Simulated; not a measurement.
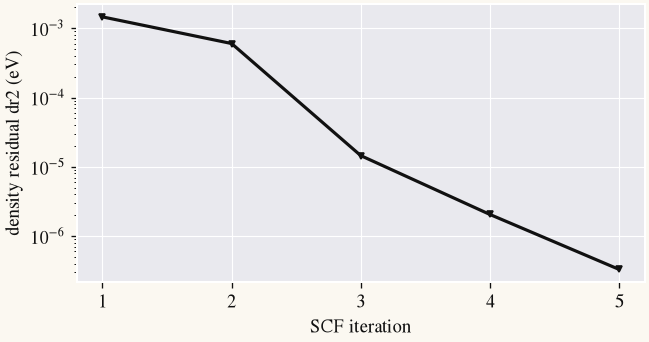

The plot shows the SCF iterations of a calculation: density residual dr2. The starting density is a sum of atomic densities corrected by a trained network.

AgF (2 atoms in the cell), run with an electronic-structure code.

```
crystal:
  lattice:
    - [3.035476, 0.0, 0.0]
    - [0.0, 3.035476, 0.0]
    - [0.0, 0.0, 3.035476]
  atoms:
    - { symbol: Ag, position: [0.0, 0.0, 0.0] }
    - { symbol: F, position: [0.5, 0.5, 0.5] }
  symmetry: { detect: false }
basis:
  ecutwfc: 420
  ecutrho_ratio: 8
kpoints:
  mp_grid: { grid: [20, 20, 20] }
hamiltonian:
  xc: pbe
scf:
  occupations: { method: fermi_dirac, width: 0.15 }
  lower_state_search: full
output:
  forces: true
  eigenvalues: true
  stress: true
relax:
  adjacent_minimum: "off"
  f_tol: 0.001
  max_steps: 60
  cell: { stress_tol: 0.01 }
```

Launched with:
```bash
dft run input.yaml --threads 1 --pin off --max-ram 3072MiB --backend cpu --events-out ev --progress --plain --runs-dir out
```

Was self-consistency reached?

It did not finish: the time limit cut it off after 5 iterations. The residual is still falling at the last step (down to 3 × 10⁻⁷).

What is the residual at the start and at the end?

It starts near 1.5 × 10⁻³ and ends near 3 × 10⁻⁷ eV.

Time and hardware: the run behind this (2 atoms in its input) was stopped at its time limit after 90 s of wall time on one thread of Intel Xeon 6975P-C (Granite Rapids), with a peak memory of 2.2 GiB. The host was shared with other jobs. The program was a development build.
